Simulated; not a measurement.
# Layer-resolved density of states of eight layers of CdO(001)

The density of states of eight layers of CdO(001), projected onto the atoms of each layer (PBE, 10 × 10 k-points in the plane). Symbols along the top name the layers, the dashed line is the Fermi level. The brightest or darkest 1 % of values share one colour.

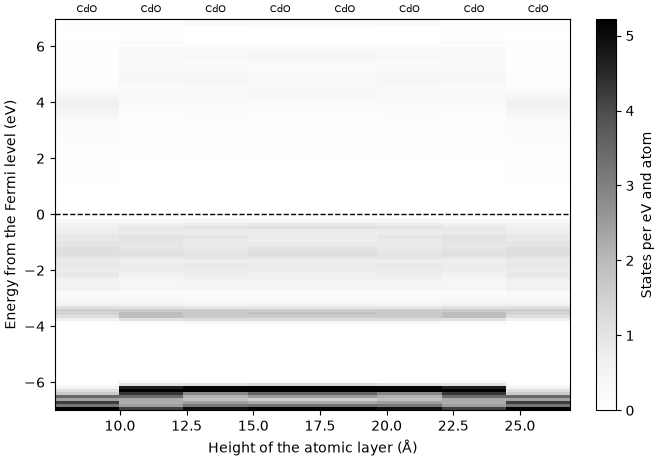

Within 1 eV of the Fermi level the lowest layer holds 0.29 states per eV and atom, the topmost 0.29 and the middle one 0.30.

Unless a measurement is named, the values are calculated.

The run (SCF and DOS, PBE, CdO, 16 atoms, k-mesh 10×10×1, cutoff 420 eV) took 50 s on 4 threads of Arm Neoverse V1, shared host.
